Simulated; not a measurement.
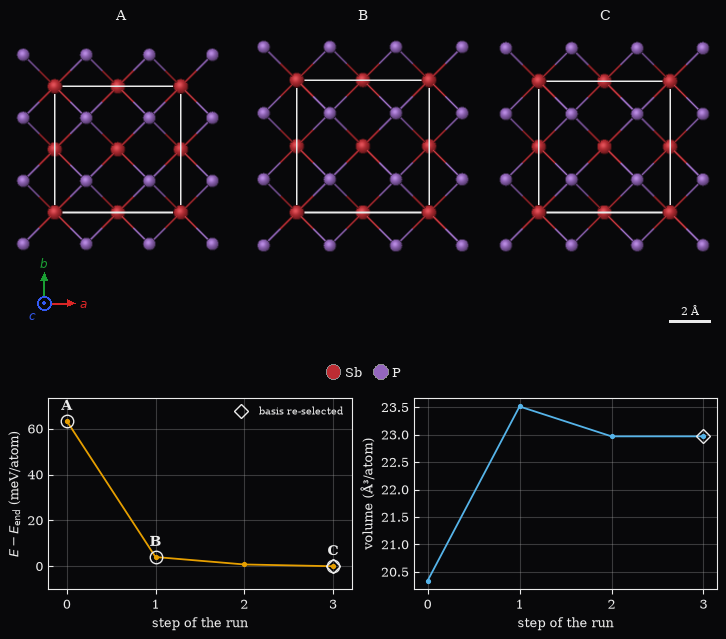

Frames of a relaxation of crystalline SbP$_{2}$ (built on the fluorite_225 type) (coarse preliminary run), marked on the history of the run. Style: ball-and-stick. Shown: the conventional cell (4 times the calculation's cell), along the c axis. Lengths and directions refer to the drawn axes.

Case: fluorite type (Fm-3m, No. 225).

Method: DFT PBE, scalar-relativistic, plane waves, PAW.

The input:
```yaml
crystal:
  lattice:
    - [0.0, 3.1246681347, 3.1246681347]
    - [3.1246681347, 0.0, 3.1246681347]
    - [3.1246681347, 3.1246681347, 0.0]
  atoms:
    - { symbol: Sb, position: [0.0, 0.0, 0.0] }
    - { symbol: P, position: [0.25, 0.25, 0.25] }
    - { symbol: P, position: [0.75, 0.75, 0.75] }
basis:
  ecutwfc: 420
kpoints:
  mp_grid: { grid: [6, 6, 6] }
hamiltonian:
  xc: pbe
scf:
  occupations: { method: gaussian, width: 0.1 }
  lower_state_search: "off"
output:
  forces: true
  stress: true
  eigenvalues: true
relax:
  adjacent_minimum: "off"
  f_tol: 0.04
  max_steps: 70
  cell: { stress_tol: 0.4 }
```

Run as
```bash
dft run input.yaml --threads 1 --pin off --max-ram 2560MiB --backend cpu --events-out ev --progress --plain --runs-dir out
```

> Describe the path.

Over 2 accepted moves (3 points after the start) the energy falls by 63.4 meV per atom. All forces vanish by symmetry, so only the cell relaxes. The pressure goes from 8.83 to −0.20 GPa. The SCF was repeated once at an unchanged geometry on a basis and grid sized afresh for the cell, which shifted the energy by 0.8 meV per atom at most. No atom moves by more than 0.005 Å relative to the cell. The drawn cell changes as follows: a = b = c 6.249 → 6.508 Å (+4.1 %); the volume changes by +12.9 %. Among the contacts that change: Sb1–P2 2.706 → 2.818 Å. The space group stays Fm-3m (No. 225). Cost: 3 s on 1 thread of Intel(R) Xeon(R) 6975P-C (Granite Rapids), with other jobs on the host, peak memory 0.39 GiB. Energy changes below include the shifts from bases selected anew. From step 0 to 1: volume +15.6 %, energy −59.4 meV per atom. From step 1 to 3: volume −2.3 %, energy −4.0 meV per atom.

| step | E − E(0), meV/atom | pressure, GPa | volume, Å³/atom | note |
| --- | --- | --- | --- | --- |
| 0 | 0.00 | 8.83 | 20.339 |  |
| 1 | -59.36 | -1.58 | 23.514 |  |
| 2 | -62.60 | -0.24 | 22.970 |  |
| 3 | -63.38 | -0.20 | 22.970 | same geometry, new basis |
